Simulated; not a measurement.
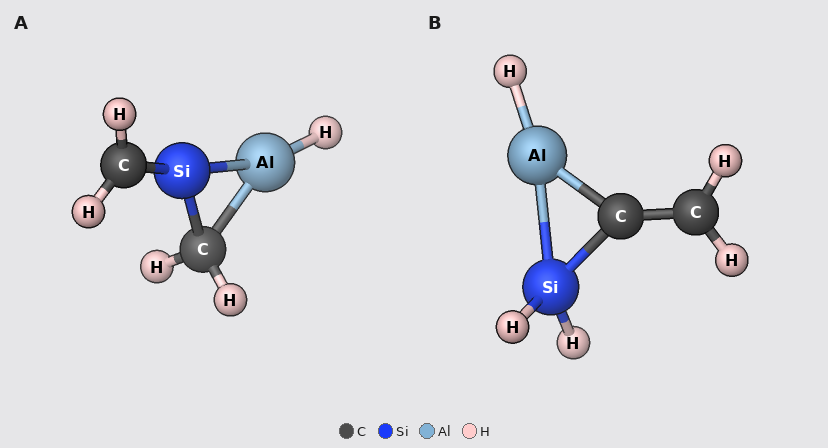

2 stationary structures of one formula. Geometries: PBE0-D4/def2-TZVP. Electronic energies: PBE-D4/def2-TZVPP, without zero-point energy. No frequency run is at hand to confirm each as a minimum. Each is one conformer, not always the lowest.

> Which structure is the most stable?

B is lowest; A lies 11.2 kJ/mol above it.

Timing: of two timed runs behind this (PBE-D4/def2-TZVPP; inputs of 9 atoms), the shorter took 2.5 s of wall time and the longer 2.6 s, on 2 threads of Arm Neoverse V2. The hosts were shared with other jobs. The program was a development build.
